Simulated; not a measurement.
Single-point calculation, with input and output: ZnBr₂

The run: single-point calculation of ZnBr₂ (R-3m, 3 atoms in the cell). Method and program: DFT, r2SCAN, plane waves, PAW, no spin polarisation.

The structure is a generated one, with these elements put on the sites of a known structure type; it need not be a known phase. Figures and captions count atoms from 1; the log counts them from 0 in places.

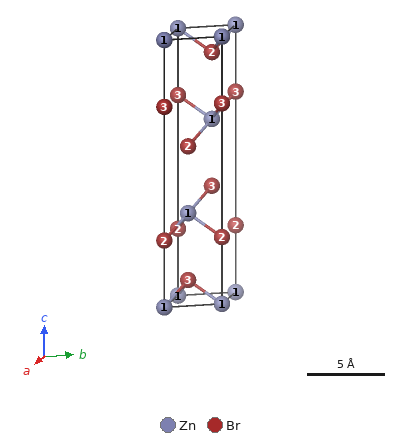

Fig. 1: The structure as given in the input (ball-and-stick view of the cell 3 times as large as that of the calculation, set on its symmetry axes, seen slightly off an axis; atoms are numbered from 1 in the order of the input). Near neighbours in the crystal (not all of them lie inside the picture): Zn has 6 Br at 2.70 Å; Br has 3 Zn at 2.70 Å.

Results in brief:

- outcome: converged
- space group (tolerance 0.01 Å): R-3m (166)
- electrons treated: 26
- free energy: −8914.1805 eV
- Fermi energy: 4.568 eV
- gap on the k-point mesh: 3.09 eV
- pressure: −3.11 GPa
- largest force (length of the vector): 0.580 eV/Å
- hardware: 1 thread of an Arm (aarch64) CPU, shared host
- wall time: 16 s (CPU time 10 s; the host was busy)
- peak memory: 0.97 GiB

Settings chosen away from the usual ones: scf.occupations.method set to methfessel_paxton (from fermi_dirac); scf.occupations.width set to 0.005; basis.ecutrho_ratio set to 8. The program warns: the structure was made exactly symmetric.

Input file:
```yaml
crystal:
  lattice:
    - [3.915078, 0.0, 0.0]
    - [-1.957539, 3.39056, 0.0]
    - [-1.957539, 1.130187, 5.918378]
  atoms:
    - { symbol: Zn, position: [0.0, 0.0, 0.0] }
    - { symbol: Br, position: [0.25, 0.75, 0.75] }
    - { symbol: Br, position: [0.75, 0.25, 0.25] }
  symmetry: { tolerance: 0.0003 }
kpoints:
  mp_grid: { grid: [5, 5, 5], shift: [0, 0, 0] }
magnetization:
  spin_polarized: false
scf:
  occupations: { method: methfessel_paxton, width: 0.005 }
hamiltonian:
  pseudopotentials: { kind: paw }
  xc: r2scan
basis:
  ecutwfc: 500
  ecutrho_ratio: 8
output:
  forces: true
  stress: true
  eigenvalues: true
```

Launch command:
```bash
dft run input.yaml --threads 1 --pin off --max-ram 2560MiB --backend cpu --events-out ev --progress --plain --runs-dir out
```

What the program printed:
```
Warning: crystal.lattice misses the space group found at crystal.symmetry.tolerance 3.0e-4 in a digit that the deck types, which is why this is a warning: making the lattice exact moves one of its numbers by a whole unit of that number's last typed decimal, or more. The operation that it misses by the most changes a squared length by the fraction 1.53e-6. The run uses the lattice that is a stretch of the typed one, with no rotation, onto the one that keeps every operation to a double's rounding (on a very oblique basis the stretch itself rounds by more); the deck's lattice vector that moved farthest moved by 1.73e-6 Å. To run the lattice as typed, set crystal.symmetry.tolerance under 1.53e-6, the least fraction by which an operation that the lattice misses changes a squared length (the same key also sets how far an atom may lie from its image, so lowering it can lose operations that the atoms keep only within it), or set crystal.symmetry.detect: false (a key that needs symmetry detection or time reversal refuses this as the deck is read). crystal.lattice made exact, in Å and degrees: [[3.915079728703959, 0.0, 0.0], [-1.9575398643519795, 3.390558502899115, -9.548105224721567e-8], [-1.9575398643519795, 1.1301863342996685, 5.918377968172989]]. Pasted over the deck's crystal.lattice, beside positions in fractional coordinates, it runs the same cell (given as lengths and angles, that cell in the form's own orientation, a rigid turn of the misfit's size from the one run here, for which a checkpoint.post_process_only pass over this run's state can be refused: where this run relaxes nothing, give such a pass this deck's own crystal.lattice, as typed; behind a relaxation, as crystal.lattice, the state's own cell, identity.cell in its checkpoint.json), and a matrix so pasted ends this notice, except on a very skew basis of the lattice, where the rounding of the pasted numbers themselves can read as a misfit: the cell is then moved again, and that move is told again. The lattice as run is in this notice's lattice.as_run_ang field (Run.prep()["deck_notices"] in Python, the deck_notice line of an events file, deck_notices of dft run --dry-run=json, or deck_notices in record.json in the deck's checkpoint.write directory).
Engine: dft, aarch64-unknown-linux-gnu
Pseudopotentials: kind: paw
Pseudopotential: Zn, paw, valence charge 12, recommended cutoff 500 eV (meta_gga), Zn.paw
Pseudopotential: Br, paw, valence charge 7, recommended cutoff 500 eV (meta_gga), Br.paw
Functional definition: r2SCAN
  parameter k0 = 0.174
  parameter k1 = 0.065
  parameter a1 = 4.9479
  exchange = r2scan_x(k0 = k0, k1 = k1, a1 = a1)
  correlation = r2scan_c
Crystal: 3 atoms, lattice volume = 78.562 Å³
Basis set: ecut = 500 eV, 1995 PW (Γ), exchange–correlation on 180×180×288 points (64 copies of the dense FFT grid, shifted against one another)
Bands: 17, of which v1, the nominal top of the filled ones, is band 13 counted from 1 (12 counted from 0)
Symmetry: 12 space group operations
Space group: R-3m (ITA 166), of the structure as read, at distance tolerance 1.3e-3 Å
k-points: 19 of 125
Non-local potential: Zn, projectors of the file, l = 0: 2, l = 1: 2, l = 2: 3, l = 3: 1
Non-local potential: Br, projectors of the file, l = 0: 2, l = 1: 2, l = 2: 2
PAW form: soft (Blöchl's): semilocal exchange-correlation on the pseudo side does not see the compensation charge
PAW frozen core: Zn, regenerated for the run's functional (the file was generated under x = pbe(κ = 0.804, μ = 0.2195149727645171), c = pbe(β = 0.06672455060314922))
PAW frozen core: Br, regenerated for the run's functional (the file was generated under x = pbe(κ = 0.804, μ = 0.2195149727645171), c = pbe(β = 0.06672455060314922))
PAW one-centre angular grid: Zn, 590 points (default); XC on 261 of its mesh's 2673 points in the sphere
PAW one-centre angular grid: Br, 302 points (default); XC on 160 Gauss nodes
Initial density: superposition of atomic densities (neutral atoms: chi_scale 0, normalization atom), corrected by the library's trained network
Initial wavefunctions: pseudopotential atomic-orbital guess
Functional: x = r2scan, c = r2scan; τ floored in thin density (d = 2e-4 eV/Å³)
SCF iter   1: F=—  HF=-8914.185143 eV  |F-HF|=—  |Δ(HF+E_count)|=         —  Δρ=1.07e-2  dr2=4.86e-2  dr2_τ=5.16e-3  ethr=1.77e-3  ⟨swp⟩=6.7  Hψ=1885  notcnv=0
preconditioner: auto → none  [insulator: Δε(μ)=3.093 eV  Ē_g=12.316 eV  σ=0.005 eV  W_gap=1.00  n_scr=16 (ndim 8)  ℏωp=21.4 eV  f_vac=0.035  D(μ)=0.00/eV (n_scr^D=0)  ε∞_Penn≈4.0]
SCF iter   2: F=—  HF=-8914.181412 eV  |F-HF|=—  |Δ(HF+E_count)|=   3.73e-3  S|Δr|=    0.00e0  Δρ=1.51e-3  dr2=2.19e-3  dr2_τ=2.51e-4  ethr=1.87e-4  ⟨swp⟩=2.0  Hψ=760  notcnv=0
SCF iter   3: F=—  HF=-8914.180529 eV  |F-HF|=—  |Δ(HF+E_count)|=   8.83e-4  S|Δr|=    0.00e0  Δρ=1.97e-3  dr2=1.32e-3  dr2_τ=1.29e-5  ethr=8.44e-6  ⟨swp⟩=2.3  Hψ=636  notcnv=0
SCF iter   4: F=—  HF=-8914.180658 eV  |F-HF|=—  |Δ(HF+E_count)|=   1.28e-4  S|Δr|=    0.00e0  Δρ=6.27e-4  dr2=5.89e-4  dr2_τ=1.06e-5  ethr=5.08e-6  ⟨swp⟩=2.1  Hψ=610  notcnv=0
SCF iter   5: F=—  HF=-8914.180546 eV  |F-HF|=—  |Δ(HF+E_count)|=   1.12e-4  S|Δr|=    0.00e0  Δρ=1.26e-4  dr2=1.19e-5  dr2_τ=2.01e-7  ethr=2.26e-6  ⟨swp⟩=2.1  Hψ=503  notcnv=0
SCF iter   6: F=—  HF=-8914.180545 eV  |F-HF|=—  |Δ(HF+E_count)|=   1.47e-6  S|Δr|=    0.00e0  Δρ=2.41e-5  dr2=3.06e-7  dr2_τ=1.23e-8  ethr=4.57e-8  ⟨swp⟩=2.1  Hψ=543  notcnv=0
SCF iter   7: F=-8914.180545 eV  HF=-8914.180545 eV  |F-HF|=2.52e-9  |Δ(HF+E_count)|=   1.71e-7  S|Δr|=    0.00e0  Δρ=2.75e-6  dr2=3.70e-9  dr2_τ=4.15e-10  ethr=3.85e-10  ⟨swp⟩=6.0  Hψ=1750  notcnv=0
SCF 1 converged in 7 iterations: F = -8914.180545 eV  dr2 = 3.70e-9
  greatest PAW one-centre occupation: 0.989 electrons in one spin orbital (limit 2), on the Zn atom at site 0 (counted from 0), in its partial waves of l = 2
SCF converged after 7 iterations
Stability not checked: this state was not tested for a lower state beside it, because cold or Methfessel-Paxton smearing, or corrected tetrahedra, fill the levels in a way that the test cannot read (fill_not_monotonic; see scf.lower_state_search)
Free energy (F): -8914.180545 eV
Harris-Foulkes:  -8914.180545 eV  (|F-HF|=2.52e-9)
Internal energy: -8914.180545 eV  (E = F + TS)
E sigma→0 (E₀):  -8914.180545 eV
Fermi energy:    4.567598 eV
Step filling:    the computed levels leave a gap of 3.0864 eV = 617.3 smearing widths at the electron count; against every level under it full and every level over it empty, smearing changes F+E_penalty+E_count by +0.00e0 meV and its σ→0 estimate by +0.00e0 meV
--- Per-component energies (eV) ---
  E_band       = -56.140760
  E_kinetic    = 395.656017
  E_local      = -2645.275489  (includes V_loc(G=0)·N_el)
  E_nonlocal   = 762.858000
  E_hartree    = 1068.072699
  E_xc         = -622.442133
  E_vxc        = -277.991636  (∫ρ·V_xc dr)
  E_paw        = -6396.132013  (= ΣΔE_a)
  E_vpaw       = -441.349446  (= ΣTr[D̂ρ^β])
  E_aug_tail   = 0.000010  (compensation charges beyond the density's cutoff)
  E_vtau       = 13.814275  (kinetic-family band-sum trace: ∫τ·v_τ [+ j·A + Jᵃ·Aᵃ] dr)
  E_ewald      = -1476.418630
  E_core_change = -0.499006  (= ΣΔE_core)
  E_smearing   = -0.000000  (= −TS)
  E_closure    = -0.000000  (closes the sum)
  Σ components = -8914.180545   (vs F -8914.180545, Δ=0.00e0)
--- Forces (eV/Å), atoms counted from 1 ---
  atom   1  Zn    -0.00000000     0.00000000     0.00000000
  atom   2  Br     0.00000000     0.00000002     0.57956909
  atom   3  Br     0.00000000    -0.00000002    -0.57956909
  max |Σ_I F_I| component: 3.70e-17 eV/Å
--- Stress (GPa, compression-positive) ---
       -4.130950       0.000000      -0.000000
        0.000000      -4.130950       0.000000
       -0.000000       0.000000      -1.073973
  P = ⅓ Tr σ = -3.1120 GPa (-31.120 kbar)
--- Band table (eV; the first three rows and the last of 19) ---
  k-point 0: bands = ["-11.6329", "-10.7792", "-2.8446", "-2.8446", "-2.7808", "-2.6041", "-2.6041", "-0.8184", "2.4773", "2.4773", "2.4804", "2.4804", "3.0244", "6.1108", "8.7106", "10.9131", "10.9131"]
  k-point 1: bands = ["-11.5720", "-10.8606", "-2.8433", "-2.8433", "-2.7556", "-2.6041", "-2.6041", "-0.6129", "2.3620", "2.3620", "2.4835", "2.5883", "2.5883", "6.5918", "8.7683", "11.0018", "11.0018"]
  k-point 2: bands = ["-11.4271", "-11.0379", "-2.8410", "-2.8410", "-2.7198", "-2.6041", "-2.6041", "-0.1136", "1.5886", "2.2865", "2.2865", "2.6520", "2.6520", "7.2581", "8.8773", "11.1647", "11.1647"]
  k-point 18: bands = ["-10.8956", "-10.7621", "-2.7705", "-2.7165", "-2.6452", "-2.5877", "-2.5863", "-1.1421", "-0.1619", "0.5508", "1.5201", "2.2858", "2.5965", "6.9300", "10.5281", "10.8005", "11.8519"]
```

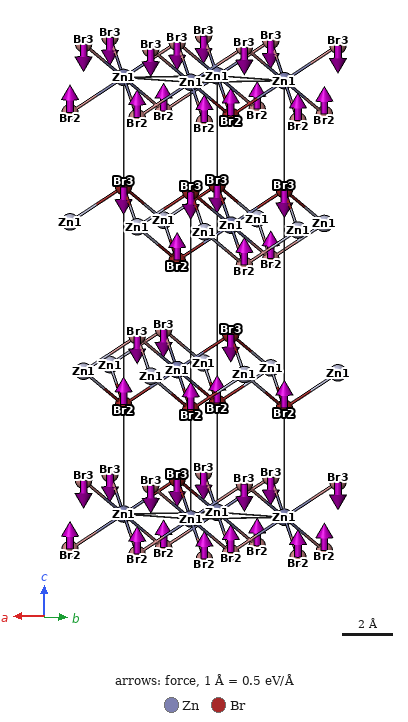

Fig. 2: Forces on the atoms as pink arrows (ball-and-stick view of the cell 3 times as large as that of the calculation, set on its symmetry axes, seen at an oblique angle; neighbours outside the cell are drawn fainter; atoms are numbered from 1 in the order of the input). The largest act on Br2, Br3 (0.58 eV/Å). The geometry is not a stationary point of this energy.

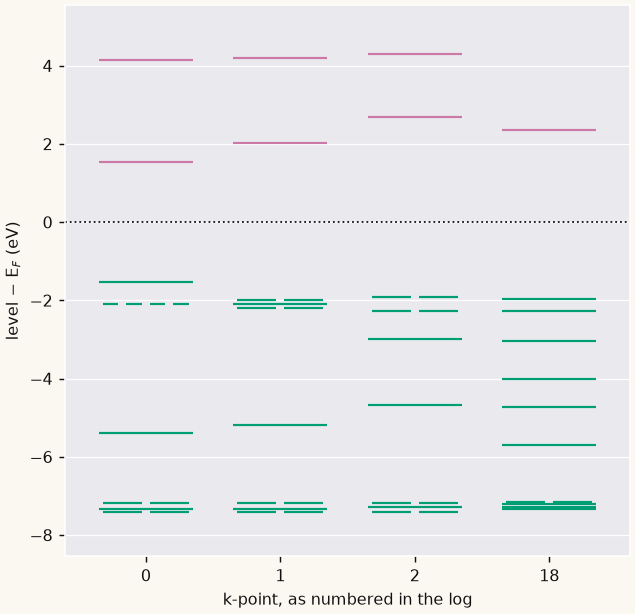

Fig. 3: Kohn–Sham levels near the Fermi level (dotted) at the few k-points that the log prints; levels within 0.02 eV of each other stand side by side. Among these points the highest filled and lowest empty levels are 3.09 eV apart, which is the gap on the mesh.
